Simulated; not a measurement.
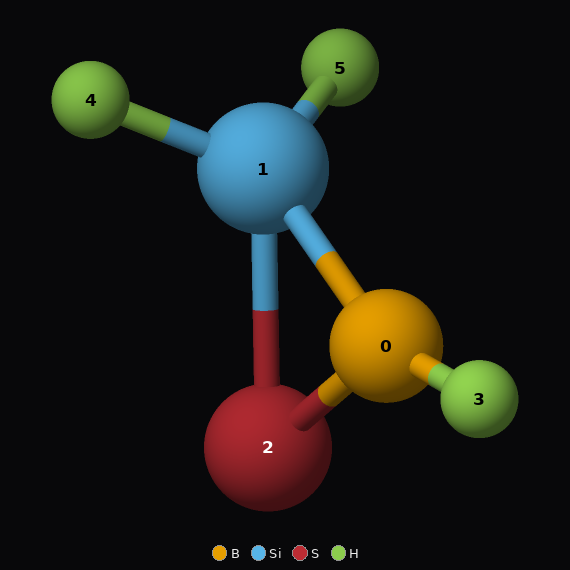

The structure as it stands in the input. Atoms are numbered from 0, in the order of the input.

The calculation was set up as follows.

```yaml
crystal:
  periodic: [false, false, false]
  atoms:
    - {symbol: B, position_ang: [-0.761218, -0.831486, -0.318604]}
    - {symbol: Si, position_ang: [0.320371, 0.707009, 0.126624]}
    - {symbol: S, position_ang: [0.800993, -1.403028, 0.269460]}
    - {symbol: H, position_ang: [-1.734393, -1.385934, -0.702873]}
    - {symbol: H, position_ang: [1.147189, 1.447200, -0.854684]}
    - {symbol: H, position_ang: [0.269157, 1.402138, 1.433776]}
basis:
  gaussian: {orbitals: "6-31G*"}
hamiltonian: {xc: {name: revPBE}, dispersion: d3bjatm}
md: {timestep: 1 fs, n_steps: 20, ensemble: nvt_langevin, temperature: 300, initial_velocities: maxwell_boltzmann, friction: 0.01, seed: 697}
```

It was started with:

```sh
dft run in.yaml --threads 2 --pin off --events-out ev --progress --plain --max-ram 4352MiB
```

Output (its end):

```
mean field -19433.35018950 eV, -714.1624470662 hartree, gradient 1.7e-5 eV, S^2 0.000000; 0 other end points of the search recorded, 0 dependent functions left out
the calculation of the forces begins
reference -19433.35023019 eV, -714.1624485616 hartree; 19, 19 occupied and 40, 40 virtual orbitals, 689 factors
md step    19: t =    19.00 fs  T =   198.1 K  F+E_penalty+E_count = -19433.65524430 eV  E_kin = 0.153677 eV  (30 SCF iters, 3 dispersion substeps)
these checks for a lower state are left out or cut short: starts, cluster_reference, orbital_swaps, neighbouring_geometries, increment
689 factors; their error is unknown
mean field -19433.34697416 eV, -714.1623289048 hartree, gradient 1.7e-5 eV, S^2 0.000000; 0 other end points of the search recorded, 0 dependent functions left out
the calculation of the forces begins
reference -19433.34701480 eV, -714.1623303982 hartree; 19, 19 occupied and 40, 40 virtual orbitals, 689 factors
689 factors; their error is unknown
mean field -19433.34697416 eV, -714.1623289048 hartree, gradient 1.7e-5 eV, S^2 0.000000; 1 other end points of the search recorded, 0 dependent functions left out
the calculation of the forces begins
reference -19433.34701480 eV, -714.1623303982 hartree; 19, 19 occupied and 40, 40 virtual orbitals, 689 factors
md step    20: t =    20.00 fs  T =   178.4 K  F+E_penalty+E_count = -19433.65147497 eV  E_kin = 0.138398 eV  (26 SCF iters, 3 dispersion substeps)
Total energy: -19433.65151561 eV, -714.1735205966 hartree
Atom 0 at    -0.781951    -0.808676    -0.301675 Å, force     0.182556    -0.623494     0.208854 eV/Å
Atom 1 at     0.269980     0.776626     0.146649 Å, force     0.266377    -0.636581     0.057033 eV/Å
Atom 2 at     0.830609    -1.489005     0.213763 Å, force    -0.855786     1.258886    -0.288691 eV/Å
Atom 3 at    -1.828320    -1.346228    -0.602065 Å, force     0.390833     0.196085     0.013972 eV/Å
Atom 4 at     1.083785     1.586670    -0.832445 Å, force    -0.052396    -0.161734     0.152120 eV/Å
Atom 5 at     0.264638     1.381592     1.524937 Å, force     0.068415    -0.033162    -0.143288 eV/Å
Dipole moment:    -0.073406     0.287948    -0.018327 e Å
```

The calculation finished and met its thresholds.

Cost: the run behind this (6 atoms in its input) needed 17 s on 2 threads of Arm Neoverse V1. The host was shared with other jobs. The program was a development build.
